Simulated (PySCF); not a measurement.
## Run report: C₃H₁₆OSi₄, NMR shielding calculation

C₃H₁₆OSi₄, SMILES CC(C)O[SiH2][SiH]([SiH3])[SiH3], computed with GIAO PBE0/pcSseg-1 NMR shielding, non-relativistic, IEF-PCM methanol (PySCF 2.14.0).

The geometry comes from this level: PBE0-D3(BJ)/def2-SVP. It belongs to a series of runs on one base structure; here: solvent methanol. Figures and captions count atoms from 1; the log counts them from 0 in places.

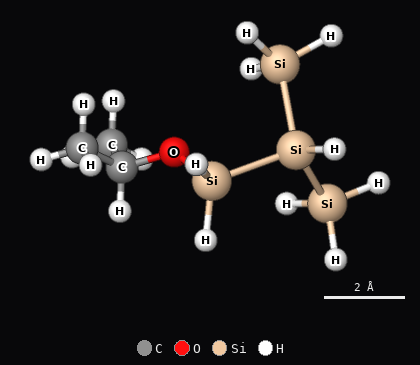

Figure 1. The structure as given in the input (ball-and-stick view, seen at a tilt).

## Input file
```
{"job": {"kind": "nmr", "xc": "PBE0", "basis": "pcSseg-1", "solvent": "methanol", "pop": false}, "charge": 0, "multiplicity": 1}
C     -3.073861    -0.552575     0.328236
C     -2.004828     0.371420    -0.228174
C     -2.046439     1.755928     0.385600
O     -0.712798    -0.162181     0.012231
Si     0.012245    -1.415142    -0.823238
Si     2.250396    -1.078362    -0.243630
Si     2.157286    -0.267420     1.954893
Si     3.113706     0.605241    -1.625103
H     -3.020775    -1.548849    -0.137890
H     -4.080068    -0.146941     0.143981
H     -2.939292    -0.676777     1.414017
H     -2.152774     0.465271    -1.323440
H     -1.895881     1.691413     1.474323
H     -1.245732     2.382026    -0.033513
H     -3.013176     2.244374     0.192831
H     -0.497351    -2.758724    -0.395956
H     -0.270093    -1.274331    -2.290510
H      3.073378    -2.326658    -0.336828
H      1.588126     1.113010     1.942695
H      3.529154    -0.215592     2.551269
H      1.301264    -1.147672     2.807930
H      4.501946     0.986625    -1.219246
H      3.133092     0.167104    -3.055369
H      2.230871     1.806970    -1.503940
```

The first line tells a small driver script what to run in PySCF; the rest is the geometry in Å.

Hardware: 1 CPU thread, shared host.

Launch command:
```bash
OMP_NUM_THREADS=1 python <driver script> task.json out
```

## What the program printed
```
coarse grid: 20760 points
cycle   1  E = -1356.2384136147  dE =  1.385e-01  |g| = 6.887e-01  |ddm| = 4.169e+00
cycle   2  E = -1356.1026335023  dE =  1.358e-01  |g| = 1.091e+00  |ddm| = 1.691e+00
cycle   3  E = -1356.3279853208  dE = -2.254e-01  |g| = 1.177e-01  |ddm| = 1.232e+00
cycle   4  E = -1356.3304899066  dE = -2.505e-03  |g| = 3.630e-02  |ddm| = 1.093e-01
cycle   5  E = -1356.3308020661  dE = -3.122e-04  |g| = 4.901e-03  |ddm| = 2.978e-02
cycle   6  E = -1356.3308062930  dE = -4.227e-06  |g| = 1.064e-03  |ddm| = 4.844e-03
final grid: 178488 points
cycle   7  E = -1356.3863209341  dE = -2.707e-05  |g| = 1.102e-02  |ddm| = 2.610e-02
cycle   8  E = -1356.3862991399  dE =  2.179e-05  |g| = 1.552e-02  |ddm| = 1.800e-02
cycle   9  E = -1356.3863448758  dE = -4.574e-05  |g| = 1.628e-03  |ddm| = 1.121e-02
cycle  10  E = -1356.3863454128  dE = -5.370e-07  |g| = 2.312e-04  |ddm| = 1.679e-03
cycle  11  E = -1356.3863454235  dE = -1.062e-08  |g| = 5.312e-05  |ddm| = 2.434e-04
cycle  12  E = -1356.3863454241  dE = -6.057e-10  |g| = 1.768e-05  |ddm| = 7.601e-05
```

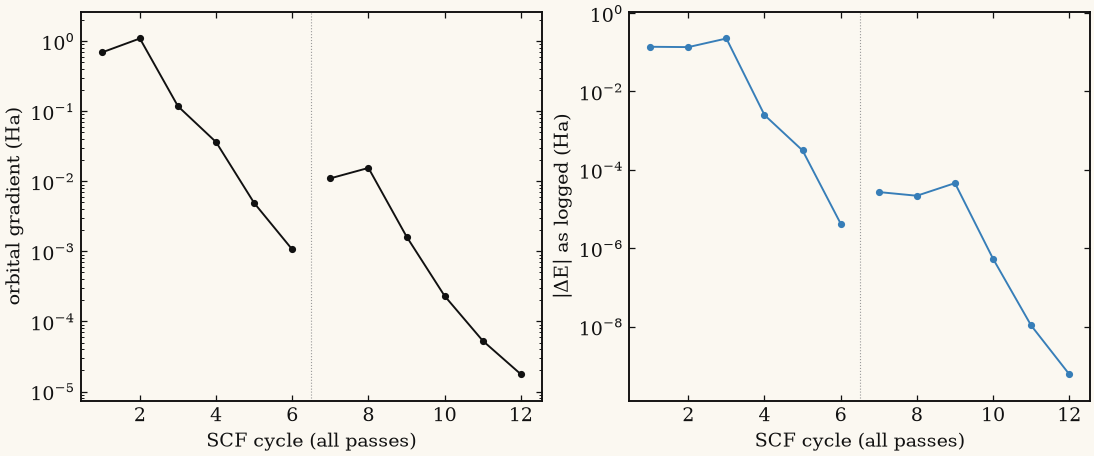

Figure 2. Convergence of the self-consistent field: orbital gradient and size of the energy change against the SCF cycle. The dotted line marks the change from a coarse to the final integration grid. The first 6 cycles use a coarse grid, the final grid takes over at cycle 7, and the field converges after 12 cycles in all.

```
converged SCF energy = -1356.3863454241

GIAO shielding tensors (ppm)
atom      isotropic    diamagn.    paramagn.     s11        s22        s33       span
  0 C      160.652     248.418     -87.766    144.640    153.154    184.161     39.521
  1 C      112.306     238.181    -125.875     85.389     93.528    158.001     72.612
  2 C      157.986     248.827     -90.841    139.131    150.489    184.338     45.208
  3 O      280.696     405.917    -125.220    241.818    291.779    308.491     66.673
  4 Si     368.165     882.252    -514.087    296.964    348.132    459.398    162.434
  5 Si     484.275     884.627    -400.352    464.865    480.776    507.183     42.318
  6 Si     453.266     881.361    -428.096    446.929    449.622    463.246     16.316
  7 Si     453.671     880.845    -427.174    443.177    451.442    466.395     23.219
  8 H       29.681      29.812      -0.131     25.057     29.094     34.893      9.836
  9 H       30.156      27.556       2.600     25.833     27.495     37.141     11.308
 10 H       30.344      30.194       0.151     27.512     28.696     34.825      7.313
 11 H       27.492      31.157      -3.664     24.513     26.862     31.102      6.589
 12 H       30.172      31.114      -0.942     27.546     28.812     34.157      6.612
 13 H       29.864      31.586      -1.722     25.757     28.807     35.027      9.270
 14 H       30.163      28.683       1.480     25.752     27.606     37.132     11.380
 15 H       25.837      30.880      -5.042     21.703     25.068     30.740      9.037
 16 H       26.063      31.181      -5.118     22.667     25.117     30.404      7.737
 17 H       28.213      30.991      -2.777     24.533     25.051     35.056     10.524
 18 H       27.762      31.056      -3.294     24.594     26.894     31.798      7.204
 19 H       27.585      29.425      -1.840     23.903     25.181     33.671      9.768
 20 H       27.537      30.298      -2.762     23.959     25.955     32.696      8.737
 21 H       27.538      28.907      -1.369     23.801     25.392     33.420      9.619
 22 H       27.500      29.177      -1.677     23.952     25.206     33.343      9.391
 23 H       27.658      30.227      -2.569     24.075     26.909     31.990      7.915
```

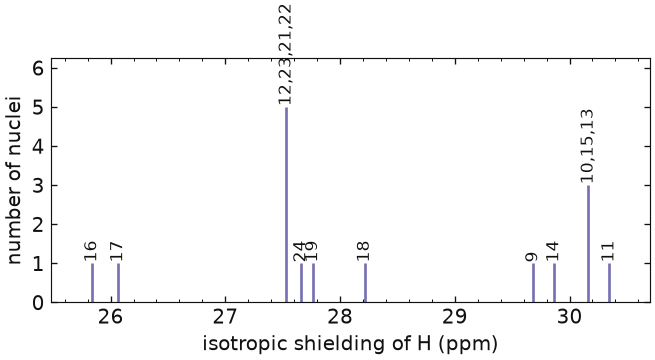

Figure 3. Isotropic shieldings of the hydrogen nuclei in this fixed geometry, labelled by atom number; shielding grows to the right, so chemical shift grows to the left. The least shielded is H16 (25.8 ppm), the most shielded H11 (30.3 ppm).

## Key numbers

```json
{"quantity": "outcome", "value": "converged"}
{"quantity": "total energy", "value": "−1356.386345 hartree"}
{"quantity": "HOMO", "value": "−7.61 eV"}
{"quantity": "LUMO", "value": "−0.30 eV"}
{"quantity": "dipole moment", "value": "1.81 D"}
{"quantity": "isotropic shielding, C", "value": "112.3 to 160.7 ppm"}
{"quantity": "isotropic shielding, O", "value": "280.7 ppm"}
{"quantity": "isotropic shielding, Si", "value": "368.2 to 484.3 ppm"}
{"quantity": "isotropic shielding, H", "value": "25.8 to 30.3 ppm"}
{"quantity": "wall time", "value": "54 s"}
{"quantity": "peak memory", "value": "1.4 GiB"}
```

Hardware used: one thread of Arm Neoverse V1. The machine was shared with other jobs.
